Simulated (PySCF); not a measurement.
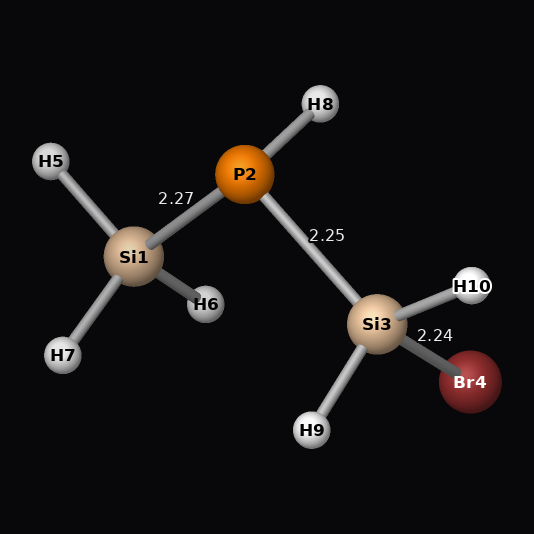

The numbers beside the sticks are distances in Å. Sticks don't show bond order. The computed structure is the end point of a PBE0-D3(BJ)/def2-SVP optimisation. No frequency run is at hand to confirm it as a minimum.

**Which of the marked bonds are single, double, triple or aromatic?**

Si1–P2 single; P2–Si3 single; Si3–Br4 single.

**Write the SMILES.**

[SiH3]P[SiH2]Br

The PBE0-D3(BJ)/def2-SVP geometry optimisation behind this (10 atoms in its input) needed 64 s on one thread (processor not recorded).
